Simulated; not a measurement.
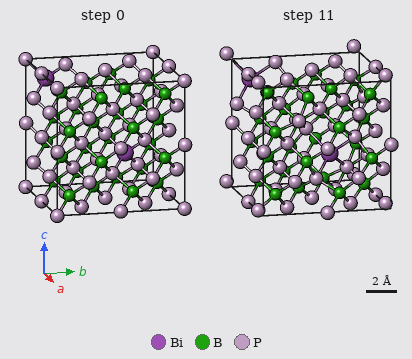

The structure of a defect cell of composition Bi2B30P32 before (left) and after (right) a relaxation, at one scale.

The picture is a ball-and-stick view of the cell of the calculation (origin shifted), seen slightly off an axis.

Level of theory: DFT, PBEsol, PAW, plane waves. (plane-wave cutoff 420 eV; k-point mesh 1 × 1 × 1; mesh shifted by (0.25, 0.25, 0.25); collinear spin; atoms relaxed in a fixed cell; force threshold 0.03 eV/Å; at most 80 steps)

### Summarise the run.

The energy falls by 29.944 eV per cell of the calculation in 11 geometry steps. Largest force component: 13 eV/Å at the start, 0.022 eV/Å at the end. The largest moves, 0.55 Å, are those of P atoms. By element the largest moves are P 0.55 Å, B 0.13 Å, Bi 0.12 Å. The cell doesn't change. Some distances before and after: Bi–P 1.935 → 2.470 Å, Bi–P 1.940 → 2.449 Å, Bi–P 1.976 → 2.450 Å, Bi–P 1.998 → 2.470 Å. Among the angles between lasting bonds that change: Bi–P–B 110.5° → 91.6°, Bi–P–B 109.7° → 91.2°, Bi–P–B 110.0° → 91.6°. The program noted that the starting moments weren't kept. The run took 7.2 s on 1 × NVIDIA GB200 with 8 threads of Arm Neoverse-V2, peak memory 1.7 GiB.
